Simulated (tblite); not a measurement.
Run report: C₇H₁₃BO, saddle-point search

- system: C₇H₁₃BO
- method: GFN2-xTB saddle search (eigenvector following) and harmonic vibrations, gas phase (tblite 0.8.0)

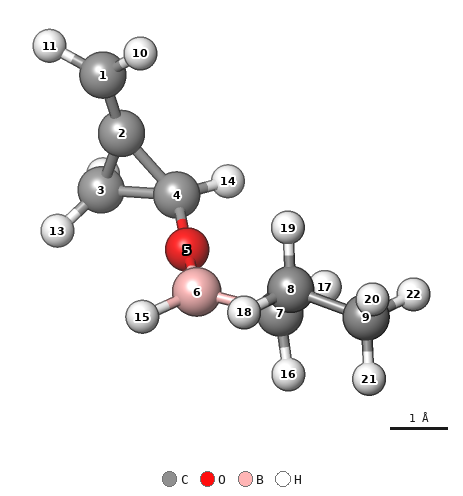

Figure 1. The structure as given in the input (ball-and-stick view, seen at a tilt; atoms are numbered from 1 in the order of the input). Bond lengths as drawn: B–C 1.61 Å, B–H 1.19 Å, B–O 1.30 Å, C–C 1.31 to 1.53 Å, C–H 1.08 to 1.09 Å and C–O 1.36 Å.

Input file
```
{"job": {"xc": "GFN2-xTB", "basis": "xTB", "kind": "saddle"}, "charge": 0, "multiplicity": 1}
C      2.857131     1.992603     1.157402
C      2.881070     1.028167     0.275168
C      3.398276     0.473762    -0.977413
C      2.256332    -0.212591    -0.225115
O      0.991619    -0.162716    -0.713983
B     -0.262962     0.026536    -1.003458
C     -1.414846    -0.961454    -0.471709
C     -2.494058    -0.216553     0.323109
C     -3.664136    -1.120466     0.696191
H      2.162750     1.984482     1.981593
H      3.533705     2.830117     1.103486
H      4.361549    -0.016354    -0.983096
H      3.158021     0.991307    -1.895457
H      2.498039    -1.152190     0.278045
H     -0.565970     0.945521    -1.700703
H     -1.900527    -1.445141    -1.322808
H     -1.009641    -1.759509     0.153654
H     -2.862760     0.621603    -0.271303
H     -2.050159     0.196825     1.232047
H     -4.411625    -0.569643     1.263934
H     -4.139080    -1.515553    -0.199599
H     -3.322729    -1.958756     1.300013
```

The first line tells a small driver script what to run in tblite; the rest is the geometry in Å.

Launched with:
```bash
OMP_NUM_THREADS=1 python <driver script> task.json out
```

What the program printed
```
step      E/eV     max force
  0    -731.13563   0.1097
  1    -731.14016   0.0545
  2    -731.14167   0.1084
  3    -731.14157   0.0275
  4    -731.14266   0.0361
  5    -731.14329   0.0209
  6    -731.14392   0.0303
  7    -731.14445   0.0221
  8    -731.14477   0.0672
  9    -731.14480   0.0177
 10    -731.14496   0.0714
 11    -731.14495   0.0014
lowest wavenumbers (cm-1): -271.7 16.1 26.5 71.3 83.7 189.9
```

Trajectory as extended XYZ (Å, eV, eV/Å), 5 of the 12 frames kept, from step=0 to step=11
```
22
Properties=species:S:1:pos:R:3:forces:R:3 step=0 energy=-731.13563
C     2.8571    1.9926    1.1574    0.0080  -0.0010   0.0090
C     2.8811    1.0282    0.2752   -0.0110   0.0000   0.0070
C     3.3983    0.4738   -0.9774   -0.0120  -0.0090  -0.0050
C     2.2563   -0.2126   -0.2251    0.0150   0.0300  -0.0260
O     0.9916   -0.1627   -0.7140   -0.0180  -0.0850   0.0670
B    -0.2630    0.0265   -1.0035    0.0300   0.0620  -0.0360
C    -1.4148   -0.9615   -0.4717    0.0010   0.0050   0.0080
C    -2.4941   -0.2166    0.3231   -0.0090   0.0050  -0.0050
C    -3.6641   -1.1205    0.6962    0.0000  -0.0020   0.0030
H     2.1628    1.9845    1.9816   -0.0070  -0.0020   0.0100
H     3.5337    2.8301    1.1035    0.0270   0.0010  -0.0060
H     4.3615   -0.0164   -0.9831   -0.0090   0.0060  -0.0140
H     3.1580    0.9913   -1.8955    0.0020   0.0030   0.0080
H     2.4980   -1.1522    0.2780   -0.0130   0.0190   0.0050
H    -0.5660    0.9455   -1.7007   -0.0110  -0.0180  -0.0050
H    -1.9005   -1.4451   -1.3228   -0.0040  -0.0010  -0.0170
H    -1.0096   -1.7595    0.1537    0.0070  -0.0090   0.0010
H    -2.8628    0.6216   -0.2713   -0.0020   0.0070  -0.0110
H    -2.0502    0.1968    1.2320   -0.0060  -0.0030  -0.0050
H    -4.4116   -0.5696    1.2639    0.0070   0.0000   0.0080
H    -4.1391   -1.5156   -0.1996    0.0060  -0.0050   0.0010
H    -3.3227   -1.9588    1.3000    0.0010  -0.0040   0.0030
22
Properties=species:S:1:pos:R:3:forces:R:3 step=3 energy=-731.14157
C     2.9495    1.9808    1.1954    0.0060  -0.0190  -0.0190
C     2.9040    1.0358    0.2923    0.0000   0.0180   0.0170
C     3.3748    0.4818   -0.9793   -0.0020   0.0000   0.0050
C     2.2328   -0.1811   -0.2069    0.0040   0.0130   0.0000
O     0.9630   -0.1012   -0.6746   -0.0170  -0.0060   0.0050
B    -0.2828    0.0423   -1.0176    0.0160   0.0070  -0.0030
C    -1.4263   -0.9538   -0.4800   -0.0020   0.0000  -0.0010
C    -2.5350   -0.2136    0.2776   -0.0060   0.0040   0.0010
C    -3.6625   -1.1476    0.7056    0.0050  -0.0070  -0.0030
H     2.2788    1.9875    2.0395    0.0060  -0.0010  -0.0020
H     3.6627    2.7878    1.1353    0.0000  -0.0090  -0.0020
H     4.3249   -0.0316   -1.0198   -0.0090   0.0040  -0.0020
H     3.1224    1.0179   -1.8834    0.0000   0.0000   0.0040
H     2.4615   -1.1276    0.2892   -0.0030   0.0040   0.0010
H    -0.5857    0.9266   -1.7575    0.0020  -0.0080   0.0030
H    -1.8863   -1.4709   -1.3265    0.0020   0.0030   0.0030
H    -1.0132   -1.7257    0.1733   -0.0030   0.0030  -0.0040
H    -2.9404    0.5755   -0.3601    0.0060  -0.0160   0.0100
H    -2.1075    0.2664    1.1619   -0.0110  -0.0080  -0.0180
H    -4.4297   -0.6009    1.2507    0.0030  -0.0050  -0.0010
H    -4.1241   -1.6105   -0.1650    0.0120   0.0070   0.0170
H    -3.2806   -1.9379    1.3500   -0.0070   0.0170  -0.0120
22
Properties=species:S:1:pos:R:3:forces:R:3 step=6 energy=-731.14392
C     3.0608    1.9683    1.2100   -0.0010  -0.0070  -0.0050
C     2.9459    1.0414    0.2950    0.0010   0.0040   0.0010
C     3.3550    0.4912   -0.9995   -0.0010   0.0020   0.0040
C     2.2285   -0.1544   -0.1906   -0.0020   0.0010  -0.0010
O     0.9460   -0.0486   -0.6155    0.0040   0.0000   0.0020
B    -0.2964    0.0740   -0.9757    0.0000   0.0000   0.0000
C    -1.4291   -0.9402   -0.4488   -0.0170  -0.0030   0.0020
C    -2.5955   -0.2177    0.2365    0.0120   0.0040  -0.0040
C    -3.6879   -1.1831    0.6838   -0.0110  -0.0100   0.0020
H     2.4278    1.9831    2.0826    0.0040  -0.0010  -0.0040
H     3.7965    2.7529    1.1302    0.0000  -0.0010   0.0000
H     4.2915   -0.0415   -1.0833   -0.0050   0.0030   0.0000
H     3.0782    1.0422   -1.8873    0.0010  -0.0020   0.0040
H     2.4556   -1.1092    0.2908   -0.0020   0.0020  -0.0010
H    -0.6052    0.9549   -1.7167    0.0010   0.0000   0.0020
H    -1.8336   -1.5030   -1.2957    0.0080   0.0120   0.0210
H    -1.0159   -1.6749    0.2468   -0.0110   0.0120  -0.0090
H    -3.0193    0.5151   -0.4541    0.0120  -0.0140   0.0120
H    -2.2192    0.3292    1.1053   -0.0100  -0.0130  -0.0220
H    -4.4988   -0.6470    1.1747    0.0160  -0.0160  -0.0110
H    -4.0978   -1.7177   -0.1719    0.0120   0.0140   0.0240
H    -3.2871   -1.9150    1.3834   -0.0130   0.0150  -0.0140
22
Properties=species:S:1:pos:R:3:forces:R:3 step=8 energy=-731.14477
C     3.1485    1.9731    1.1913   -0.0030  -0.0150  -0.0130
C     2.9878    1.0448    0.2843    0.0000   0.0060   0.0020
C     3.3483    0.4816   -1.0192   -0.0050   0.0010   0.0130
C     2.2340   -0.1396   -0.1749    0.0010   0.0100  -0.0030
O     0.9422   -0.0125   -0.5649    0.0080   0.0010   0.0010
B    -0.3047    0.1180   -0.9068    0.0000   0.0030  -0.0010
C    -1.4277   -0.9183   -0.4020   -0.0310   0.0030  -0.0020
C    -2.6455   -0.2266    0.2231    0.0170   0.0000  -0.0040
C    -3.7222   -1.2230    0.6411   -0.0230  -0.0160   0.0010
H     2.5425    2.0041    2.0826    0.0060  -0.0020  -0.0090
H     3.8970    2.7427    1.0857   -0.0050  -0.0060   0.0000
H     4.2719   -0.0691   -1.1282   -0.0100   0.0050   0.0020
H     3.0555    1.0336   -1.9013    0.0010  -0.0010   0.0040
H     2.4578   -1.0966    0.3038   -0.0020   0.0020  -0.0010
H    -0.6240    1.0204   -1.6173    0.0040  -0.0070   0.0060
H    -1.7780   -1.5079   -1.2556    0.0110   0.0180   0.0300
H    -1.0187   -1.6290    0.3204   -0.0120   0.0100  -0.0090
H    -3.0658    0.4802   -0.4964    0.0180  -0.0160   0.0150
H    -2.3245    0.3468    1.0975   -0.0140  -0.0240  -0.0350
H    -4.5725   -0.7075    1.0874    0.0420  -0.0330  -0.0220
H    -4.0761   -1.7873   -0.2219    0.0220   0.0350   0.0530
H    -3.3256   -1.9281    1.3710   -0.0250   0.0250  -0.0280
22
Properties=species:S:1:pos:R:3:forces:R:3 step=11 energy=-731.14495
C     3.1378    1.9737    1.1921    0.0000  -0.0010   0.0000
C     2.9823    1.0448    0.2853    0.0000   0.0000   0.0000
C     3.3483    0.4819   -1.0162    0.0000   0.0000   0.0000
C     2.2327   -0.1411   -0.1756    0.0000   0.0000   0.0000
O     0.9423   -0.0166   -0.5698    0.0000   0.0000   0.0000
B    -0.3037    0.1127   -0.9146    0.0000   0.0000   0.0000
C    -1.4280   -0.9207   -0.4075   -0.0010   0.0000   0.0010
C    -2.6382   -0.2262    0.2257    0.0000   0.0000   0.0000
C    -3.7178   -1.2182    0.6450    0.0000   0.0000   0.0000
H     2.5288    2.0036    2.0811    0.0010   0.0000   0.0000
H     3.8848    2.7448    1.0886    0.0000   0.0000   0.0000
H     4.2730   -0.0669   -1.1217   -0.0010   0.0000   0.0000
H     3.0575    1.0330   -1.8995    0.0000   0.0000   0.0000
H     2.4566   -1.0974    0.3044    0.0000   0.0000   0.0000
H    -0.6212    1.0121   -1.6291    0.0000   0.0000   0.0010
H    -1.7850   -1.5059   -1.2599    0.0010   0.0000   0.0010
H    -1.0190   -1.6351    0.3107    0.0000   0.0010   0.0000
H    -3.0571    0.4857   -0.4884    0.0000  -0.0010   0.0000
H    -2.3105    0.3410    1.1001   -0.0010   0.0000  -0.0010
H    -4.5614   -0.7016    1.0988    0.0000   0.0000  -0.0010
H    -4.0795   -1.7743   -0.2176    0.0000   0.0000   0.0000
H    -3.3226   -1.9294    1.3678    0.0000   0.0000   0.0000
```

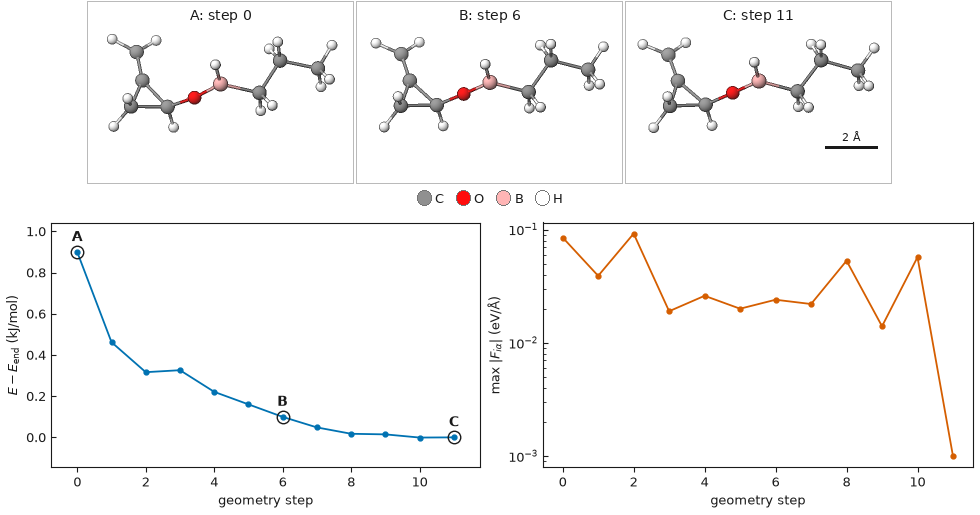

Figure 2. Frames of the saddle-point search (ball-and-stick view, seen at a tilt) above the curves, on which the letters mark them (steps are counted from 0).

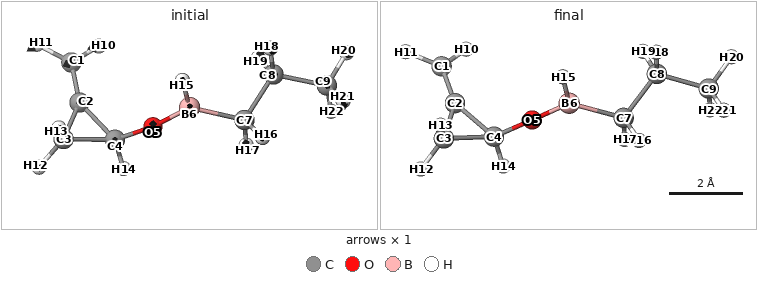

Figure 3. Before (left) and after (right) the saddle-point search, at one scale (ball-and-stick view, seen at a tilt). The black arrows give the displacements, at true length. After 11 geometry steps the energy has fallen by 0.90 kJ/mol. Largest force component: 0.085 eV/Å at the start, 0.001 eV/Å at the end. The largest move after the best rigid fit is that of H10, 0.38 Å. By element the largest moves are H 0.38 Å, C 0.28 Å, O 0.21 Å, B 0.13 Å. Among the angles that change: C4–O5–B6 169.8° → 178.4°. (Atoms are counted from 1 in the order of the input.)

Key numbers

```tsv
quantity	value
outcome	converged
total energy	−731.1450 eV
point group	C1
hardware	1 CPU thread, shared host
wall time	12 s
peak memory	0.2 GiB
```

Hardware: one thread of Arm Neoverse N1. The machine was shared with other jobs.
